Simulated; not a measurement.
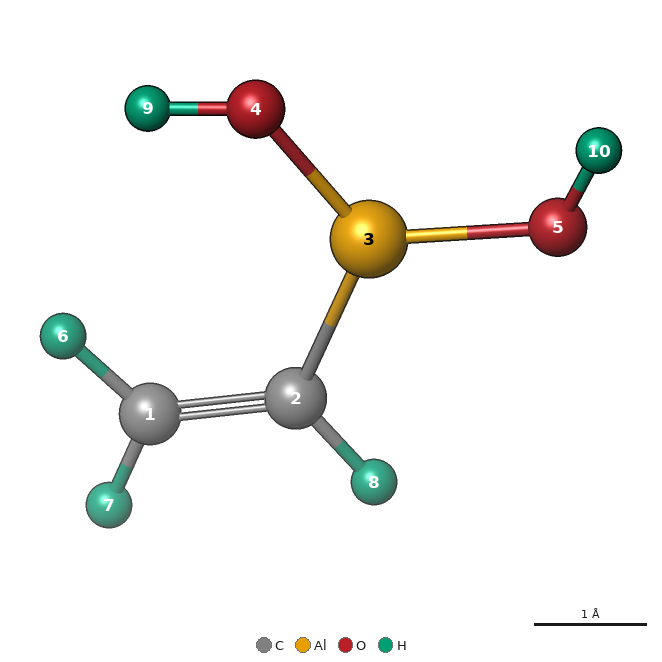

Orthographic view. Atoms fade into the background with distance from the viewer. The geometry was computed by an optimisation with PBE-D4/def2-SVP. No frequency run is at hand to confirm it as a minimum.

Give the geometry as a Z-matrix, atoms in numerical order, with these reference atoms: 2 to 1; 3 to 2, 1; 4 to 3, 2, 1; 5 to 3, 4, 2; 6 to 1, 2, 3; 7 to 1, 6, 2; 8 to 2, 1, 7; 9 to 4, 3, 5; 10 to 5, 3, 4.

```
C  
C    1   1.352
Al   2   1.946   1   123.1
O    3   1.720   2   123.8   1     2.9
O    3   1.716   4   117.7   2  -179.7
H    1   1.106   2   122.2   3     0.4
H    1   1.106   6   115.0   2   179.9
H    2   1.107   1   116.6   7     0.1
H    4   0.969   3   123.8   5  -178.1
H    5   0.970   3   121.2   4     0.6
```

Cost: the run behind this (10 atoms in its input) took 10 s on 4 threads of Arm Neoverse V1. The host was shared with other jobs. The program was a development build.
